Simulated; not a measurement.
# Where Ca sits on Pt(111)

Ca atoms on one face of a Pt(111) slab of four planes, one for every four atoms of the outermost plane. The atoms were relaxed with PBE. Deeper planes are drawn paler.

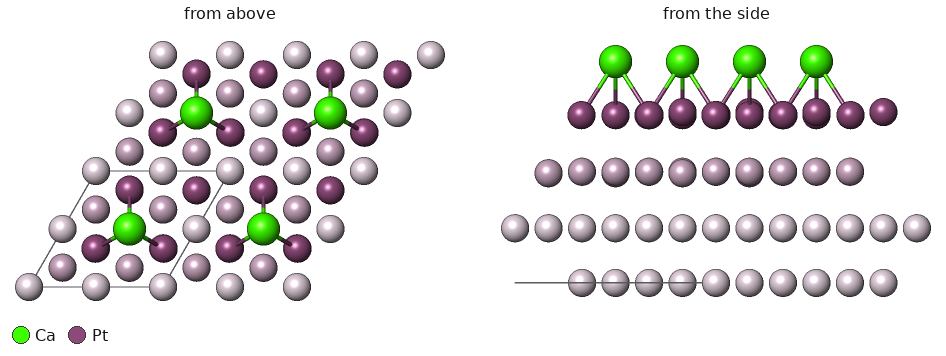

Each Ca sits in a hollow between three atoms, 2.19 Å above the outermost plane of Pt, with Ca–Pt distances of 2.75 Å. No atom of the second plane lies below it, which makes it the fcc hollow. Whether another site would be lower in energy isn't told by this run.

Cost of the run (relaxation of atoms and DOS, PBE, CaPt16, 17 atoms, k-mesh 6×6×1, cutoff 420 eV): 3.6 min of wall time on 4 threads of Arm Neoverse V1, shared host.
